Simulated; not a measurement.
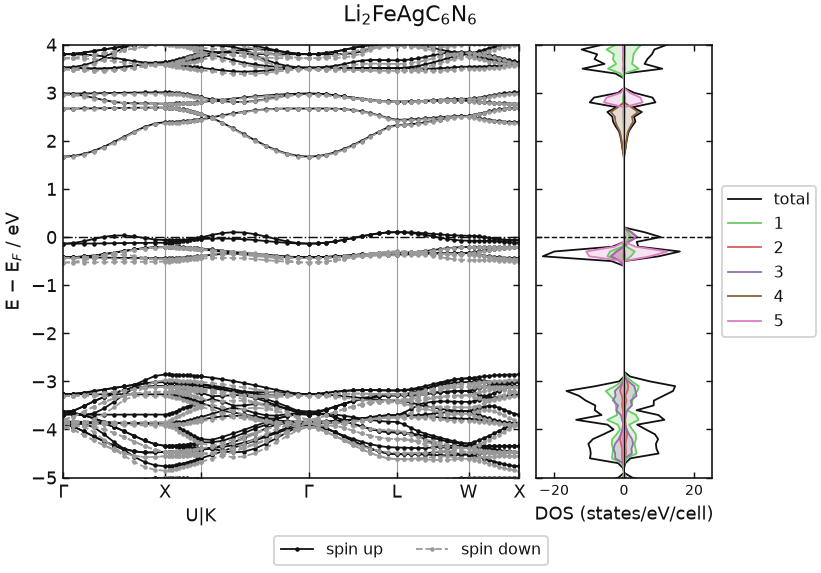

Band structure and density of states. Energies are counted from the Fermi level. The partial curves are projected on Löwdin-orthogonalised atomic shells. Spin-down states are drawn negative.

Structure: Li$_{2}$FeAgC$_{6}$N$_{6}$, space group Fm-3m (No. 225), 16 atoms in the cell.

DFT PBE, scalar-relativistic, plane waves, PAW, spin-polarised, 6×6×6 k mesh.

Assign each number in the legend. The candidates: Ag 4d, C 2p, C 2s, Fe 3d, Li 2s.

Answer. 1 is C 2p; 2 is C 2s; 3 is Ag 4d; 4 is Li 2s; 5 is Fe 3d.

Metal or insulator? Look at both spins.

Answer. A half-metal: spin-up bands cross the Fermi level, while the spin-down bands leave a gap of 1.87 eV along the path around it. The cell's moment is 1.0 μB, a whole number as a half-metal requires.

The structure is an invented one, so it need not be a known or stable phase.

Cost: the run behind this (16 atoms in its input, 2 SCF iterations) took 62 s of wall time on one thread of AMD EPYC 9R45 (Zen 5), with a peak memory of 1.8 GiB. The host was shared with other jobs. The program was a development build.
